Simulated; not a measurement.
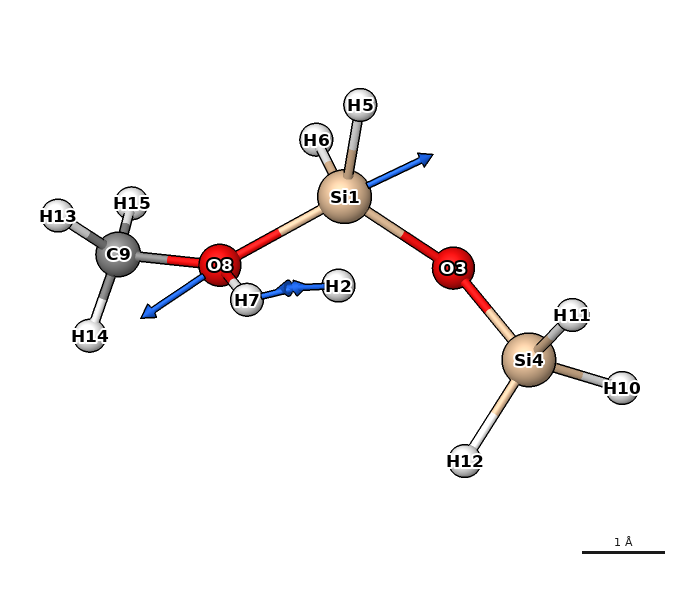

Arrows show the forces on the atoms, 0.8 Å of arrow for 1 eV/Å; forces under a tenth of the largest aren't drawn. Level of theory: PBE0-D4/def2-SVP.

> Which bond do the forces act along most?

Si1–O8, now 1.744 Å: the forces push its atoms apart, so a first step downhill lengthens it.

Timing: the PBE0-D4/def2-SVP run behind this (15 atoms in its input) took 57 s of wall time on 8 threads of Arm Neoverse V2. The host was shared, so the time is rough. The program was a development build.
